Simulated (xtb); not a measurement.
**Frequency calculation of GaH2ClO**

- system: GaH2ClO
- method: GFN2-xTB (xtb 6.7.1 later snapshot)

The geometry was optimised with GFN2-xTB.

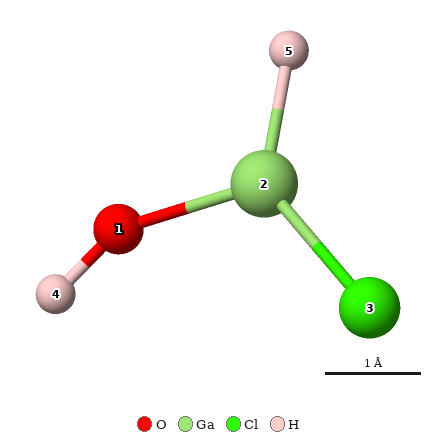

**Figure 1.** The structure as given in the input (ball-and-stick view, seen at a tilt; atoms are numbered from 1 in the order of the input). Sticks mark near contacts. Bond lengths as drawn: Cl–Ga 2.08 Å, Ga–H 1.52 Å, Ga–O 1.71 Å and H–O 0.95 Å.

The input (input.xyz)
```
5

O     -1.01201300     0.38879700    -0.43206200
Ga     0.54534700     0.04907300     0.18904400
Cl     1.10098600    -1.91997000     0.57606500
H     -1.84943900     0.03503600    -0.71800700
H      1.26511800     1.37336400     0.34346000
```

File xtb.inp
```
$chrg 0
$spin 0
$end
```

Machine: 1 thread of Arm Neoverse V1, 24 GiB of memory available, shared host.

Run as:
```bash
xtb input.xyz --raman --hess --input xtb.inp --ptb > input.out 2> xtb.err
```

The program's output
```
* xtb version 6.7.1
   ID    Z sym.   atoms
    1    8 O      1
    2   31 Ga     2
    3   17 Cl     3
    4    1 H      4, 5

           -------------------------------------------------
          |                Calculation Setup                |
           -------------------------------------------------

          program call               : xtb input.xyz --raman --hess --input xtb.inp --ptb
          coordinate file            : input.xyz
          omp threads                :                     1

           -------------------------------------------------
          |                 G F N 2 - x T B                 |
           -------------------------------------------------

      * Hamiltonian:
        H0-scaling (s, p, d)           1.850000    2.230000    2.230000
        zeta-weighting                 0.500000
      * Dispersion:
        s8                             2.700000
        a1                             0.520000
        a2                             5.000000
        s9                             5.000000
      * Repulsion:
        kExp                           1.500000    1.000000
        rExp                           1.000000
      * Coulomb:
        alpha                          2.000000
        third order                    shell-resolved
        anisotropic                    true
        a3                             3.000000
        a5                             4.000000
        cn-shift                       1.200000
        cn-exp                         4.000000
        max-rad                        5.000000

          ...................................................
          :                      SETUP                      :
          :.................................................:
          :  # basis functions                  26          :
          :  # atomic orbitals                  24          :
          :  # shells                           10          :
          :  # electrons                        18          :
          :  max. iterations                   250          :
          :  Hamiltonian                  GFN2-xTB          :
          :  restarted?                      false          :
          :  GBSA solvation                  false          :
          :  PC potential                    false          :
          :  electronic temp.          300.0000000     K    :
          :  accuracy                    1.0000000          :
          :  -> integral cutoff          0.2500000E+02      :
          :  -> integral neglect         0.1000000E-07      :
          :  -> SCF convergence          0.1000000E-05 Eh   :
          :  -> wf. convergence          0.1000000E-03 e    :
          :  Broyden damping             0.4000000          :
          :  net charge                          0          :
          :  unpaired electrons                  0          :
          ...................................................

 iter      E             dE          RMSdq      gap      omega  full diag
   1    -10.9415858 -0.109416E+02  0.211E+01    5.33       0.0  T
   2    -10.9622455 -0.206597E-01  0.122E+01    4.96       1.0  T
   3    -10.9626478 -0.402281E-03  0.158E+00    4.99       1.0  T
   4    -10.9628486 -0.200799E-03  0.383E-01    5.01       1.0  T
   5    -10.9628550 -0.643138E-05  0.178E-01    5.00       1.0  T
   6    -10.9628579 -0.282155E-05  0.335E-02    5.01       1.3  T
   7    -10.9628589 -0.107761E-05  0.193E-02    5.00       2.3  T
   8    -10.9628594 -0.438363E-06  0.135E-02    5.00       3.3  T
   9    -10.9628596 -0.248300E-06  0.765E-03    5.00       5.8  T
  10    -10.9628597 -0.920123E-07  0.219E-03    5.00      20.4  T
  11    -10.9628597  0.232685E-08  0.154E-03    5.00      29.0  T
  12    -10.9628597 -0.370523E-08  0.348E-04    5.00     128.4  T
  13    -10.9628597 -0.168985E-09  0.245E-04    5.00     182.2  T

   *** convergence criteria satisfied after 13 iterations ***

         #    Occupation            Energy/Eh            Energy/eV
      -------------------------------------------------------------
         1        2.0000           -1.0660786             -29.0095
       ...           ...                  ...                  ...
         3        2.0000           -0.6097943             -16.5933
         4        2.0000           -0.5293767             -14.4051
         5        2.0000           -0.4771131             -12.9829
         6        2.0000           -0.4758452             -12.9484
         7        2.0000           -0.4538849             -12.3508
         8        2.0000           -0.4526954             -12.3185
         9        2.0000           -0.4457291             -12.1289 (HOMO)
        10                         -0.2619186              -7.1272 (LUMO)
        11                         -0.1554144              -4.2290
        12                         -0.0509919              -1.3876
        13                         -0.0148972              -0.4054
        14                          0.0016044               0.0437
       ...                                ...                  ...
        24                          1.2673156              34.4854
      -------------------------------------------------------------
                  HL-Gap            0.1838104 Eh            5.0017 eV
             Fermi-level           -0.3538239 Eh           -9.6280 eV

 SCC (total)                   0 d,  0 h,  0 min,  0.003 sec
 SCC setup                      ...        0 min,  0.000 sec (  1.834%)
 Dispersion                     ...        0 min,  0.000 sec (  0.640%)
 classical contributions        ...        0 min,  0.000 sec (  0.152%)
 integral evaluation            ...        0 min,  0.001 sec ( 14.699%)
 iterations                     ...        0 min,  0.002 sec ( 61.624%)
 molecular gradient             ...        0 min,  0.001 sec ( 19.076%)
 printout                       ...        0 min,  0.000 sec (  1.518%)

         :::::::::::::::::::::::::::::::::::::::::::::::::::::
         ::                     SUMMARY                     ::
         :::::::::::::::::::::::::::::::::::::::::::::::::::::
         :: total energy             -10.928515938038 Eh    ::
         :: gradient norm              0.000073325720 Eh/a0 ::
         :: HOMO-LUMO gap              5.001736860859 eV    ::
         ::.................................................::
         :: SCC energy               -10.962859183803 Eh    ::
         :: -> isotropic ES            0.044541212562 Eh    ::
         :: -> anisotropic ES          0.000630462723 Eh    ::
         :: -> anisotropic XC         -0.000241479186 Eh    ::
         :: -> dispersion             -0.002114186697 Eh    ::
         :: repulsion energy           0.034343245765 Eh    ::
         :: add. restraining           0.000000000000 Eh    ::
         :: total charge              -0.000000000000 e     ::
         :::::::::::::::::::::::::::::::::::::::::::::::::::::

           -------------------------------------------------
          |                Numerical Hessian                |
           -------------------------------------------------
step length          :   0.00500
SCC accuracy         :   0.30000
Hessian scale factor :   1.00000
frozen atoms in %    :   0.00000    0
RMS gradient         :   0.00007
estimated CPU  time      0.00 min
Hessian matrix computed using GFN2-xTB.

           -------------------------------------------------
          |                      P T B                      |
           -------------------------------------------------

                              @@@ @

Calculating vibrational intensities using PTB ...
estimated CPU  time      0.01 min
... done.

writing file <hessian>, containing the non-mass-weighted Hessian matrix in atomic units (Eₕ/Bohr²).

 projected vibrational frequencies (cm⁻¹)
eigval :       -0.00    -0.00    -0.00     0.00     0.00     0.00
eigval :      144.68   293.21   311.59   380.80   410.88   507.21
eigval :      617.58  1854.19  3671.45
           -------------------------------------------------
          |                Property Printout                |
           -------------------------------------------------

    * Orbital Energies and Occupations

         #    Occupation            Energy/Eh            Energy/eV
      -------------------------------------------------------------
         1        2.0000           -1.0660787             -29.0095
         2        2.0000           -0.6884405             -18.7334
         3        2.0000           -0.6097944             -16.5934
         4        2.0000           -0.5293770             -14.4051
         5        2.0000           -0.4771134             -12.9829
         6        2.0000           -0.4758453             -12.9484
         7        2.0000           -0.4538850             -12.3508
         8        2.0000           -0.4526953             -12.3185
         9        2.0000           -0.4457291             -12.1289 (HOMO)
        10                         -0.2619187              -7.1272 (LUMO)
        11                         -0.1554144              -4.2290
        12                         -0.0509925              -1.3876
        13                         -0.0148974              -0.4054
        14                          0.0016043               0.0437
        15                          0.0103515               0.2817
        16                          0.0106800               0.2906
        17                          0.0219267               0.5967
        18                          0.0244304               0.6648
        19                          0.0839041               2.2831
        20                          0.0876960               2.3863
       ...                                ...                  ...
        24                          1.2673153              34.4854
      -------------------------------------------------------------
                  HL-Gap            0.1838104 Eh            5.0017 eV
             Fermi-level           -0.3538239 Eh           -9.6280 eV

     #   Z          covCN         q      C6AA      α(0)
     1   8          1.564    -0.448    21.871     6.310
     2  31          2.464     0.124   215.591    32.928
     3  17          0.793    -0.063   100.982    15.372
     4   1          0.806     0.326     0.648     1.264
     5   1          0.913     0.061     2.186     2.313

 Mol. C6AA /au·bohr⁶  :        971.134477
Molecule has the following symmetry elements: (sigma)
It seems to be the Cs point group
 Mol. C8AA /au·bohr⁸  :      60432.346448
 Mol. α(0) /au        :         58.186968

Wiberg/Mayer (AO) data.
largest (>0.10) Wiberg bond orders for each atom

 ---------------------------------------------------------------------------
     #   Z sym  total        # sym  WBO       # sym  WBO       # sym  WBO
 ---------------------------------------------------------------------------
     1   8      2.294 --     2      1.298     4      0.846
     2  31      3.413 --     3      1.318     1      1.298     5      0.761
     3  17      1.549 --     2      1.318     5      0.153
     4   1      0.894 --     1      0.846
     5   1      0.996 --     2      0.761     3      0.153
 ---------------------------------------------------------------------------

Topologies differ in total number of bonds
Writing topology from bond orders to xtbtopo.mol

molecular dipole:
                 x           y           z       tot (Debye)
 q only:       -0.138       0.090      -0.060
   full:       -0.091       0.142      -0.047       0.445
molecular quadrupole (traceless):
                xx          xy          yy          xz          yz          zz
 q only:        2.743       2.130      -2.062       1.266       0.892      -0.681
  q+dip:        3.212       3.189      -2.098       1.538       1.250      -1.114
   full:        3.133       3.385      -4.917       0.174       1.887       1.783

           -------------------------------------------------
          |               Frequency Printout                |
           -------------------------------------------------
 projected vibrational frequencies (cm⁻¹)
eigval :       -0.00    -0.00    -0.00     0.00     0.00     0.00
eigval :      144.68   293.21   311.59   380.80   410.88   507.21
eigval :      617.58  1854.19  3671.45
 reduced masses (amu)
    1:      4.34    2:     25.90    3:     17.86    4:     29.76    5:     11.76    6:     11.04
    7:      5.78    8:      1.27    9:      1.35   10:     10.20   11:      1.06   12:      1.26
   13:      3.62   14:      1.02   15:      1.07
 IR intensities (km·mol⁻¹)
    1:      0.02    2:      0.01    3:      0.01    4:      0.01    5:      0.02    6:      0.01
    7:     20.08    8:    290.09    9:     77.01   10:     58.87   11:      4.60   12:    267.32
   13:     34.21   14:     94.77   15:    169.76
 Raman intensities (Ä⁴*amu⁻¹)
    1:      1.14    2:      0.37    3:      0.06    4:      0.02    5:      0.04    6:      0.24
    7:      2.01    8:      4.38    9:      1.92   10:     14.94   11:      0.57   12:     10.38
   13:     10.50   14:    135.45   15:    143.76
 output can be read by thermo (or use thermo option).
 writing <g98.out> molden fake output.
 recommended (thermochemical) frequency scaling factor: 1.0
           -------------------------------------------------
          |             Thermodynamic Functions             |
           -------------------------------------------------

cs  symmetry found (for desy threshold:  0.10E+00) used in thermo

          ...................................................
          :                      SETUP                      :
          :.................................................:
          :  # frequencies                           9      :
          :  # imaginary freq.                       0      :
          :  linear?                             false      :
          :  only rotor calc.                    false      :
          :  symmetry                               cs      :
          :  rotational number                       1      :
          :  scaling factor                  1.0000000      :
          :  rotor cutoff                   50.0000000 cm⁻¹ :
          :  imag. cutoff                  -20.0000000 cm⁻¹ :
          :.................................................:

    mode    ω/cm⁻¹     T·S(HO)/kcal·mol⁻¹    T·S(FR)/kcal·mol⁻¹   T·S(vib)
   ------------------------------------------------------------------------
       1    144.68    -0.81726 ( 98.59%)    -0.74151 (  1.41%)    -0.81619
       2    293.21    -0.43391 ( 99.92%)    -0.53239 (  0.08%)    -0.43399
   ------------------------------------------------------------------------

   temp. (K)  partition function   enthalpy   heat capacity  entropy
                                   cal/mol     cal/K/mol   cal/K/mol   J/K/mol
 298.15  VIB   5.38                 1559.413     10.439      8.570
         ROT  0.652E+05              888.727      2.981     25.009
         INT  0.351E+06             2448.141     13.420     33.579
         TR   0.418E+26             1481.212      4.968     40.340
         TOT                        3929.3530    18.3882    73.9190   309.2771

       T/K    H(0)-H(T)+PV         H(T)/Eh          T*S/Eh         G(T)/Eh
   ------------------------------------------------------------------------
    298.15    0.626182E-02    0.249237E-01    0.351213E-01   -0.101976E-01
   ------------------------------------------------------------------------

         :::::::::::::::::::::::::::::::::::::::::::::::::::::
         ::                  THERMODYNAMIC                  ::
         :::::::::::::::::::::::::::::::::::::::::::::::::::::
         :: total free energy         -10.938713581988 Eh   ::
         ::.................................................::
         :: total energy              -10.928515938062 Eh   ::
         :: zero point energy           0.018661840021 Eh   ::
         :: G(RRHO) w/o ZPVE           -0.028859483947 Eh   ::
         :: G(RRHO) contrib.           -0.010197643926 Eh   ::
         :::::::::::::::::::::::::::::::::::::::::::::::::::::

           -------------------------------------------------
          | TOTAL ENERGY              -10.928515938062 Eh   |
          | TOTAL ENTHALPY            -10.903592275530 Eh   |
          | TOTAL FREE ENERGY         -10.938713581988 Eh   |
          | GRADIENT NORM               0.000072529905 Eh/α |
          | HOMO-LUMO GAP               5.001735860245 eV   |
           -------------------------------------------------

------------------------------------------------------------------------
------------------------------------------------------------------------
 total:
 *  cpu-time:     0 d,  0 h,  0 min,  0.384 sec
 * ratio c/w:     0.986 speedup
 SCF:
 *  cpu-time:     0 d,  0 h,  0 min,  0.004 sec
 * ratio c/w:     0.945 speedup
 analytical hessian:
 *  cpu-time:     0 d,  0 h,  0 min,  0.373 sec
 * ratio c/w:     0.986 speedup
```

Standard error
```
normal termination of xtb
```

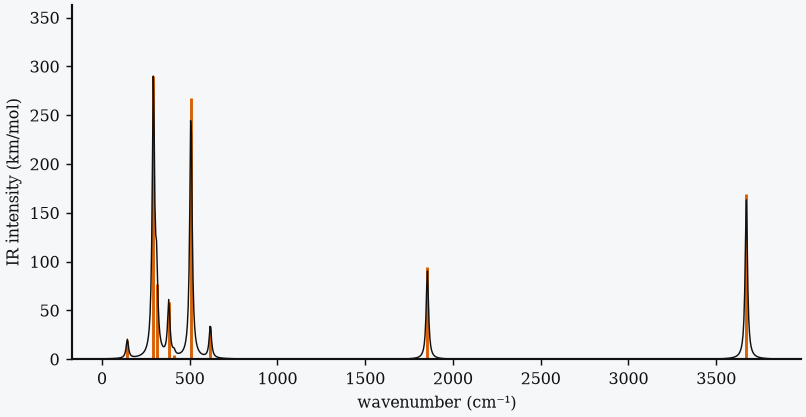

**Figure 2.** Harmonic infrared spectrum, unscaled: sticks (degenerate modes added up, dark ones marked on the axis) with a Lorentzian envelope of 16 cm⁻¹ full width, scaled to the tallest stick. 9 modes from 145 to 3671 cm⁻¹, none imaginary. The strongest line is at 293 cm⁻¹ (290 km/mol). All modes, in cm⁻¹ (km/mol): 145 (20), 293 (290), 312 (77), 381 (59), 411 (4.6), 507 (267), 618 (34), 1854 (95), 3671 (170).

Key numbers

| quantity | value |
| --- | --- |
| outcome | converged |
| electrons treated | 18 |
| total energy | −10.928516 hartree |
| dispersion energy | −0.002114 hartree |
| basis functions | 26 |
| HOMO | −12.13 eV |
| LUMO | −7.13 eV |
| zero-point energy | 0.018662 hartree |
| dipole moment | 0.44 D |
| wavenumbers, lowest and highest | 145 and 3671 cm⁻¹ |
| peak memory | 0.072 GiB |
